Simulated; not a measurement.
## CH$_{4}$GeO$_{2}$: molecular dynamics (part 2 of 2)

CH$_{4}$GeO$_{2}$; RKS PBE0-D4/def2-SVP.

Geometry of the input (Å):
```
O  -0.3445  -0.6699  -2.9904
C  -0.0257  0.2804  -2.4141
O  0.2935  1.2319  -1.8380
Ge 0.0169  -0.1639  1.4508
H  -0.1516  -0.9289  2.7702
H  1.4764  0.2789  1.2930
H  -0.9030  1.0627  1.4432
H  -0.3620  -1.0913  0.2853
```

Log, continued:
```
md step    79: t =    79.00 fs  T =   136.6 K  F+E_penalty+E_count = -61690.89412700 eV  E_kin = 0.141300 eV  (32 SCF iters, 3 dispersion substeps)
these checks for a lower state are left out or cut short: starts, cluster_reference, orbital_swaps, neighbouring_geometries, increment
1010 factors; integrals over basis functions are off by at most 3.1e-4 eV
mean field -61690.82672550 eV, -2267.0960666180 hartree, gradient 8.3e-6 eV, S^2 0.000000; 0 other end points of the search recorded, 0 dependent functions left out
the calculation of the forces begins
reference -61690.82674910 eV, -2267.0960674853 hartree; 29, 29 occupied and 65, 65 virtual orbitals, 1010 factors
1010 factors; integrals over basis functions are off by at most 3.1e-4 eV
mean field evaluation 640: about -61690.7939 eV, gradient 9.4e-1 eV
mean field -61690.82672550 eV, -2267.0960666180 hartree, gradient 8.3e-6 eV, S^2 0.000000; 1 other end points of the search recorded, 0 dependent functions left out
the calculation of the forces begins
reference -61690.82674910 eV, -2267.0960674853 hartree; 29, 29 occupied and 65, 65 virtual orbitals, 1010 factors
md step    80: t =    80.00 fs  T =   135.8 K  F+E_penalty+E_count = -61690.91715527 eV  E_kin = 0.140410 eV  (26 SCF iters, 3 dispersion substeps)
```

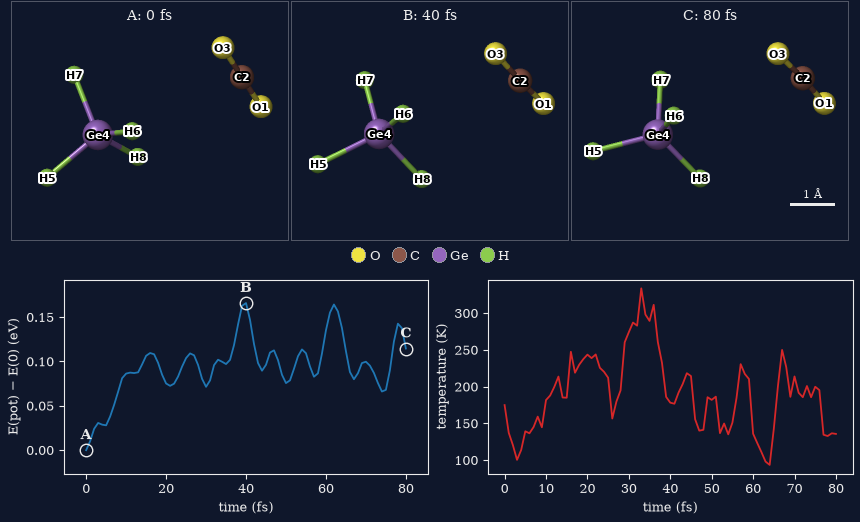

Fig. 1: Frames of the molecular dynamics (ball-and-stick, seen at a tilt) above the curves, on which the letters mark them. The trajectory kept here has 81 frames over 80 fs. The temperature starts at 175 K, ranges from 94 to 334 K and averages 173 K over the second half. The potential energy ends 0.115 eV above its first value. After an unweighted best fit of the last frame on the first, the root-mean-square displacement is 0.42 Å.

```
Total energy: -61690.91717887 eV, -2267.0993907181 hartree
Atom 0 at    -0.630925    -0.660731    -3.018332 Å, force    -0.078624    -0.431926    -0.542593 eV/Å
Atom 1 at    -0.106420     0.155306    -2.394239 Å, force    -0.291613     0.150350     0.509035 eV/Å
Atom 2 at     0.360061     0.965860    -1.712777 Å, force     0.402306     0.273745    -0.034484 eV/Å
Atom 3 at     0.019810    -0.141881     1.497671 Å, force    -0.596305     0.467846     0.232388 eV/Å
Atom 4 at    -0.557813    -0.210467     2.921561 Å, force     0.031401    -0.392906    -0.018343 eV/Å
Atom 5 at     1.387945     0.457930     1.590264 Å, force     0.810278     0.068871     0.019266 eV/Å
Atom 6 at    -0.821464     0.908913     0.795128 Å, force    -0.300898     0.178565    -0.236059 eV/Å
Atom 7 at    -0.016403    -1.415817     0.667495 Å, force     0.023456    -0.314546     0.070791 eV/Å
Dipole moment:     0.038235    -0.035491    -0.044555 e Å
```

Trajectory as extended XYZ (Å, eV, eV/Å), 12 of the 81 frames kept, from step=0 to step=80:
```
8
Properties=species:S:1:pos:R:3:forces:R:3 step=0 time_fs=0.0 energy=-61691.03179 temperature=175.0
O    -0.3445   -0.6699   -2.9904   -0.0813  -0.2422  -0.1417
C    -0.0257    0.2804   -2.4141   -0.0097  -0.0274  -0.0218
O     0.2935    1.2319   -1.8380    0.0892   0.2622   0.1783
Ge    0.0169   -0.1639    1.4508    0.0020   0.0100  -0.0108
H    -0.1516   -0.9289    2.7702   -0.0053  -0.0240   0.0414
H     1.4764    0.2789    1.2930    0.0436   0.0122  -0.0041
H    -0.9030    1.0627    1.4432   -0.0278   0.0356   0.0003
H    -0.3620   -1.0913    0.2853   -0.0106  -0.0265  -0.0415
8
Properties=species:S:1:pos:R:3:forces:R:3 step=7 time_fs=7.0 energy=-61690.98062 temperature=145.2
O    -0.3442   -0.6784   -2.9930   -0.2828  -0.1211  -0.0521
C    -0.0537    0.2697   -2.3961    0.3405  -0.3993  -0.2931
O     0.3003    1.2027   -1.8145   -0.0573   0.5234   0.3474
Ge    0.0143   -0.1608    1.4410    0.1371   0.5415  -0.2297
H    -0.1595   -0.9167    2.7667   -0.0578  -0.0258  -0.0241
H     1.4913    0.3019    1.3036   -0.2724   0.0740   0.1604
H    -0.9701    1.0763    1.3873    0.4525  -0.6197  -0.0270
H    -0.1733   -1.1099    0.2365   -0.2598   0.0271   0.1182
8
Properties=species:S:1:pos:R:3:forces:R:3 step=15 time_fs=15.0 energy=-61690.92537 temperature=185.0
O    -0.3381   -0.7026   -3.0184   -0.1134   1.2530   0.8283
C    -0.0727    0.2459   -2.3840    1.1300  -0.0303   0.0091
O     0.3235    1.1648   -1.7657   -1.0144  -1.2098  -0.8499
Ge    0.0056   -0.1557    1.4354    0.7291  -0.3332  -0.1908
H    -0.1309   -0.8864    2.7794   -0.1989  -0.0035  -0.0659
H     1.4218    0.4099    1.3560    0.2060   0.1907   0.1260
H    -0.9681    0.9736    1.2270   -0.4661   0.2974   0.0540
H    -0.0342   -1.1204    0.2374   -0.2723  -0.1643   0.0891
8
Properties=species:S:1:pos:R:3:forces:R:3 step=22 time_fs=22.0 energy=-61690.95679 temperature=243.9
O    -0.3547   -0.6985   -3.0038   -0.2810  -0.1411  -0.2097
C    -0.0397    0.2146   -2.3689    0.4873   0.0458   0.2557
O     0.3316    1.1017   -1.7193   -0.1979   0.1127  -0.0744
Ge    0.0035   -0.1487    1.4341    0.0792   0.3050   0.0027
H    -0.1333   -0.8710    2.8123   -0.3074   0.2186  -0.4119
H     1.4030    0.4996    1.4791   -0.0858   0.0308  -0.1079
H    -1.0612    0.9462    1.0688    0.2833  -0.4061   0.4508
H    -0.0400   -1.1514    0.2681    0.0222  -0.1657   0.0947
8
Properties=species:S:1:pos:R:3:forces:R:3 step=29 time_fs=29.0 energy=-61690.95129 temperature=260.5
O    -0.3897   -0.6886   -3.0033   -0.7545  -1.9573  -1.4379
C    -0.0200    0.1708   -2.3551    0.0303   0.3612   0.2091
O     0.3331    1.0430   -1.7059    0.7324   1.6066   1.1970
Ge   -0.0009   -0.1481    1.4350    0.9218  -0.1171  -0.3789
H    -0.2168   -0.7399    2.8204   -0.2333  -0.1818   0.1713
H     1.4140    0.5147    1.4821   -0.4093  -0.0929  -0.1147
H    -1.0644    0.8541    1.0435   -0.2866   0.3098   0.0523
H     0.0120   -1.2403    0.3264   -0.0007   0.0714   0.3018
8
Properties=species:S:1:pos:R:3:forces:R:3 step=36 time_fs=36.0 energy=-61690.92994 temperature=311.4
O    -0.4567   -0.6768   -3.0380    0.7564   0.2784   0.6643
C     0.0038    0.1337   -2.3371   -0.7369   1.1922   0.0138
O     0.3448    1.0419   -1.6740   -0.0097  -1.4774  -0.7171
Ge   -0.0015   -0.1587    1.4330   -0.3788   0.3836   0.1382
H    -0.3791   -0.6283    2.8332    0.0887  -0.1816   0.2548
H     1.3450    0.5329    1.4216    0.3837   0.1560   0.0882
H    -1.0761    0.8912    1.0687    0.0714  -0.2353  -0.2147
H     0.0837   -1.3615    0.4995   -0.1747  -0.1159  -0.2276
8
Properties=species:S:1:pos:R:3:forces:R:3 step=44 time_fs=44.0 energy=-61690.94217 temperature=218.4
O    -0.4976   -0.6399   -3.0596    0.4031  -0.0469   0.2377
C    -0.0255    0.1523   -2.3549   -0.4780   0.7620   0.0452
O     0.3637    1.0123   -1.6689    0.0846  -0.7326  -0.3301
Ge   -0.0011   -0.1543    1.4251   -0.2118  -0.7114   0.8322
H    -0.4019   -0.5075    2.8919    0.2500   0.0338  -0.2552
H     1.3714    0.4604    1.3662    0.4809   0.2826   0.0425
H    -1.0550    0.8250    0.9810   -0.3508   0.2498  -0.4325
H     0.0531   -1.4872    0.6494   -0.1780   0.1627  -0.1398
8
Properties=species:S:1:pos:R:3:forces:R:3 step=51 time_fs=51.0 energy=-61690.95307 temperature=186.5
O    -0.5116   -0.6143   -3.0521   -0.5342  -1.1321  -0.7885
C    -0.0619    0.1724   -2.3491   -0.2797  -0.1834  -0.5398
O     0.3745    0.9889   -1.6776    0.8298   1.3003   1.2589
Ge    0.0021   -0.1394    1.4313    0.1041  -0.0835  -0.5325
H    -0.3153   -0.4215    2.8855   -0.0985   0.0230   0.4395
H     1.4428    0.4240    1.3097   -0.3213   0.0368   0.0089
H    -1.0788    0.8166    0.8281    0.3906  -0.3036   0.1707
H    -0.0052   -1.5274    0.7195   -0.0908   0.3424  -0.0173
8
Properties=species:S:1:pos:R:3:forces:R:3 step=58 time_fs=58.0 energy=-61690.94514 temperature=217.3
O    -0.5447   -0.6380   -3.0440   -0.1110   0.1883   0.3612
C    -0.1106    0.1701   -2.3329    0.8088   0.6161   0.0628
O     0.3911    0.9915   -1.6661   -0.6781  -0.8193  -0.5025
Ge    0.0073   -0.1386    1.4467    0.4850  -0.2380   0.7432
H    -0.3256   -0.3919    2.9592    0.0471   0.2516  -0.4546
H     1.4596    0.4318    1.3352   -0.5297  -0.0736  -0.0209
H    -1.0523    0.6997    0.7537   -0.1254   0.3360   0.0300
H    -0.0503   -1.5170    0.7968    0.1032  -0.2611  -0.2192
8
Properties=species:S:1:pos:R:3:forces:R:3 step=65 time_fs=65.0 energy=-61690.92008 temperature=142.7
O    -0.5790   -0.6410   -3.0380    0.2946   0.8879   0.8952
C    -0.1264    0.1763   -2.3345    0.5428   0.1453  -0.2209
O     0.3848    0.9961   -1.6677   -0.8097  -1.0464  -0.7590
Ge    0.0130   -0.1428    1.4664   -0.1574  -1.0012   0.1488
H    -0.3755   -0.3950    2.9157   -0.1454   0.2436   0.3496
H     1.4135    0.4041    1.4028    0.4648   0.2226  -0.0964
H    -0.9816    0.7011    0.7195   -0.3621   0.4319  -0.1129
H    -0.0635   -1.5706    0.8764    0.1723   0.1162  -0.2045
8
Properties=species:S:1:pos:R:3:forces:R:3 step=73 time_fs=73.0 energy=-61690.95599 temperature=201.0
O    -0.6017   -0.6510   -3.0307   -0.2334  -0.4997  -0.5916
C    -0.1056    0.1660   -2.3875   -0.1058   0.0529   0.3926
O     0.3620    0.9684   -1.7000    0.3734   0.4363   0.1257
Ge    0.0163   -0.1463    1.4844   -0.4183   0.8207  -0.0136
H    -0.5385   -0.2835    2.9303    0.2385  -0.0837  -0.2287
H     1.4778    0.4003    1.4812   -0.4483  -0.0813   0.0241
H    -0.9897    0.8124    0.7272    0.5605  -0.3205   0.3518
H    -0.0229   -1.4769    0.7469    0.0335  -0.3247  -0.0603
8
Properties=species:S:1:pos:R:3:forces:R:3 step=80 time_fs=80.0 energy=-61690.91716 temperature=135.8
O    -0.6309   -0.6607   -3.0183   -0.0786  -0.4319  -0.5426
C    -0.1064    0.1553   -2.3942   -0.2916   0.1504   0.5090
O     0.3601    0.9659   -1.7128    0.4023   0.2737  -0.0345
Ge    0.0198   -0.1419    1.4977   -0.5963   0.4678   0.2324
H    -0.5578   -0.2105    2.9216    0.0314  -0.3929  -0.0183
H     1.3879    0.4579    1.5903    0.8103   0.0689   0.0193
H    -0.8215    0.9089    0.7951   -0.3009   0.1786  -0.2361
H    -0.0164   -1.4158    0.6675    0.0235  -0.3145   0.0708
```

Results in brief:

| quantity | value |
| --- | --- |
| outcome | finished |
| mean temperature over the second half | 173 K |
| trajectory | 80 steps, 80 fs |
| ensemble | nvt_langevin |
| temperature in the input | 200 K |
| time step | 1.0 fs |
| potential energy (last step) | −61690.9172 eV |
| mean-field energy (last step) | −61690.8267 eV |
| dispersion energy (last step) | −0.0904 eV |
| SCF solution under orbital rotations (last step) | stable |
| largest force (length of the vector) (last step) | 0.813 eV/Å |
| dipole moment (last step) | 0.33 D |
| wall time | 78 s (CPU time 4.6 min) |
| peak memory | 0.5 GiB |

Remarks:

So short a trajectory is not equilibrated. The logged temperature at the start can lie below the typed one, since it is counted over all degrees of freedom.

Hardware used: 4 threads of Arm Neoverse V2. The host was shared, and the program was a development build.
